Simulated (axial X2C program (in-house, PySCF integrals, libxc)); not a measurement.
**Relativistic diatomic calculation, with input and output: NbO⁻**

System: NbO⁻, single determinant with Ω = 1.
Method: PBE0, two-component X2C with atomic mean-field Coulomb and Gaunt terms, Nb dyall-acv3z, O dyall-av3z (cores contracted) (axial X2C program (in-house, PySCF integrals, libxc)).

**Input**
```
{"zs": [41, 8], "q": -1, "bas": ["dyall-acv3z", "dyall-av3z"], "levels": ["PBE0", "HF", "PBE50"], "cc": true, "r0": 1.82, "thr": -1.0, "nmax": 90, "npts": 10, "nst": 2, "ntry": 6}
```

The line is the task of a batch: nuclear charges, charge, bases, the levels to run, a first guess of the distance and further settings. This report covers PBE0 with spin-orbit coupling. The log is that of the reference distance 1.696 Å, started from orbitals converged before.

Launched within a batch (the task file carries these settings):
```bash
python <driver script> task.json out
```

**Output**
```
two-component X2C + atomic mean field  PBE0
basis functions 217  fitting functions 1039  grid points 5074
iter        total energy     max residual
   1      -3892.961953890     6.30e-05
   2      -3892.961953987     4.76e-05
   3      -3892.961954055     8.77e-05
   4      -3892.961954058     6.03e-05
   5      -3892.961954112     1.24e-05
   6      -3892.961954113     1.00e-05
converged
one-electron -5583.00561023  Coulomb 1717.62055159  exact exchange -31.49135660  xc functional -96.67861483  nuclear repulsion 102.34087570  atomic mean-field constant -1.74779974
```

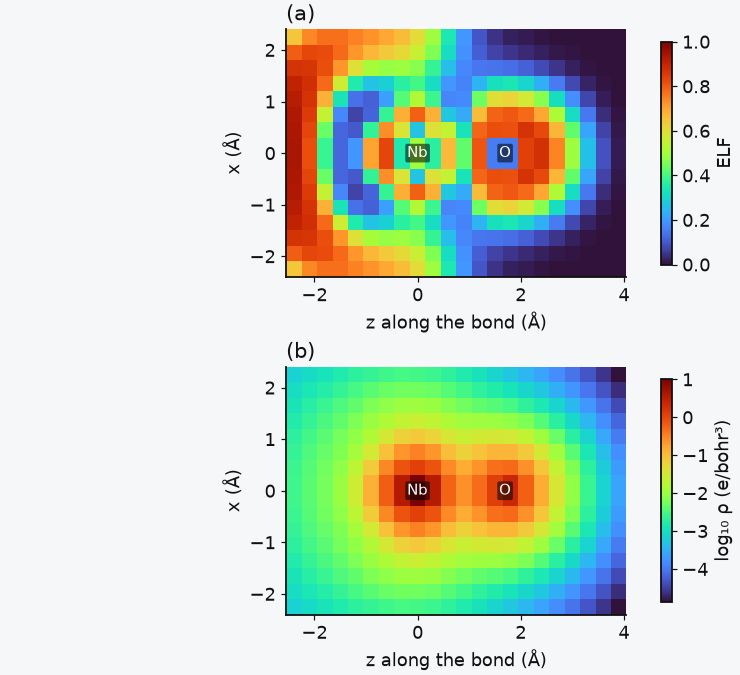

Fig. 1: (a) electron localisation function; (b) electron density on a logarithmic scale, in a plane that holds the axis, at 1.70 Å, on points 0.3 Å apart (one half computed, the other mirrored); the structure near the nuclei is finer than these points.

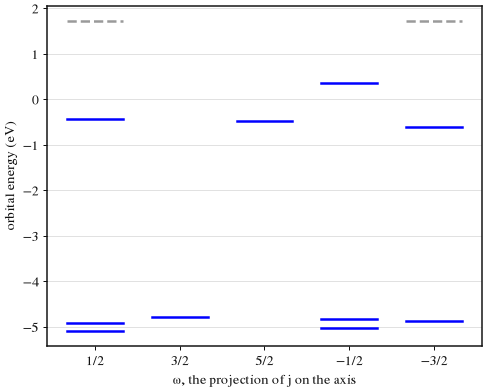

Fig. 2: Orbital energies near the frontier at 1.70 Å, filled (solid) and empty (dashed). The highest filled spinor (−1/2; 70 % Nb s, 19 % Nb p) lies at 0.36 eV, the lowest empty one (1/2; 100 % Nb p) at 1.72 eV. A filled level above zero is held only by the finite basis .

**Outcome**

- outcome: not converged in a step after the SCF shown
- hardware: 1 thread of INTEL XEON PLATINUM @ 2.10GHz (Emerald Rapids), 24 GiB of memory available, shared host
- wall time: 16 s
- peak memory: 0.76 GiB

**What went wrong**

The SCF whose log is shown converged, but a later step did not. The run therefore gave no full result.
